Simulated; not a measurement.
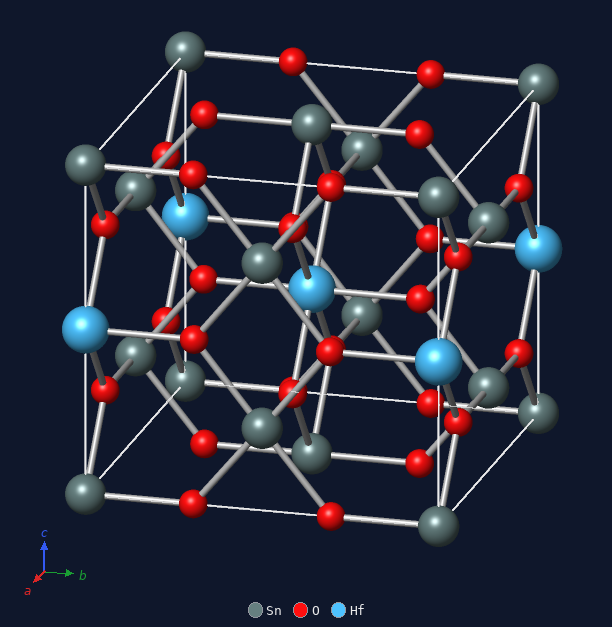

Drawn in the ball-and-stick manner and seen from a general direction. Atoms at the boundary of the conventional unit cell (the box) are drawn once for each face, edge or corner they touch.

HfSn₃O₈, space group Cmmm (No. 65), a = 6.75 Å, b = 6.78 Å, c = 6.42 Å, α = 90.00°, β = 90.00°, γ = 90.00°.

Theory: difference of finished runs, DFT, HSE06, plane waves, PAW. Numerical settings: E_cut = 420 eV.

> What is the electronic character?

An insulator at this level, with a gap of 3.72 eV.

The structure was taken from a structure type filled with these elements by a generator (whether the compound takes this form wasn't checked). Earlier steps of the study, as a rule a relaxation of our own, may have changed the cell and positions, so they can lie some per cent off the listed ones. It was run through an electronic-structure code as a DFT input.
